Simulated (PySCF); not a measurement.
```xyz
12
charge 0, multiplicity 1
C     2.1765    0.1512    0.0491
B     0.8236   -0.4955   -0.4300
P    -0.5624   -0.9186    0.7169
Si   -2.3146    0.1545   -0.1319
H     2.3617    1.0797   -0.4922
H     3.0195   -0.4993   -0.1851
H     2.2170    0.3757    1.1137
H     0.6969   -0.8155   -1.5534
H    -0.2915   -0.1091    1.8030
H    -2.6778   -0.5413   -1.3650
H    -2.0786    1.5734   -0.4263
H    -3.3692    0.0441    0.8750
```

Describe the molecule in this file.

It has 12 atoms: 1 carbon, 8 hydrogen, 1 boron, 1 phosphorus and 1 silicon (CH8BPSi). As SMILES it reads `CBP[SiH3]`. It has no ring. Among its groups: Si–H bond, B–H bond. The point group is C1. Coordination: 1 C tetrahedral; 1 B trigonal planar; 1 P trigonal pyramidal; 1 Si tetrahedral.

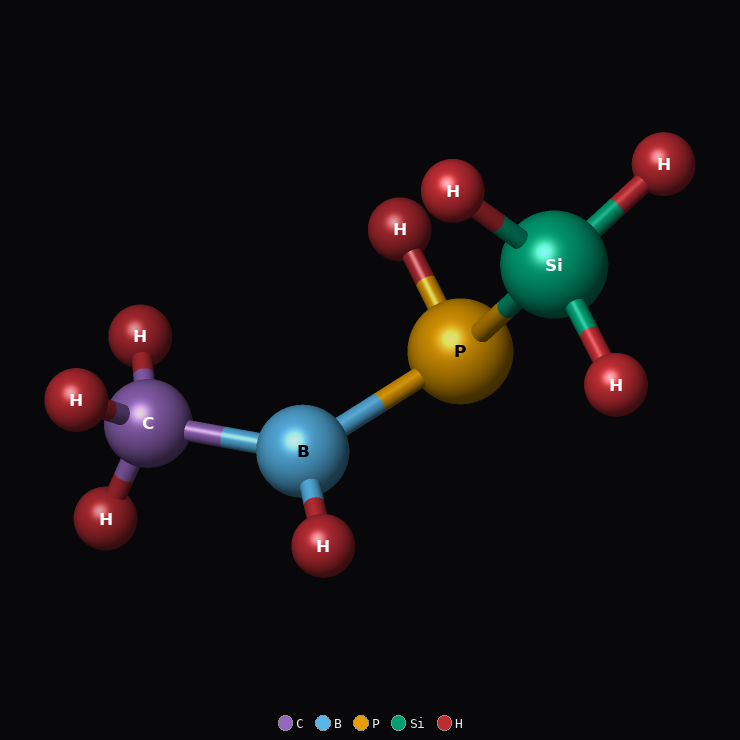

Simulated data, not a measurement (program: PySCF).

Timing: the TDDFT CAM-B3LYP/def2-SVPD run behind this (12 atoms in its input) needed 21 s (wall time) on one thread (processor not recorded).
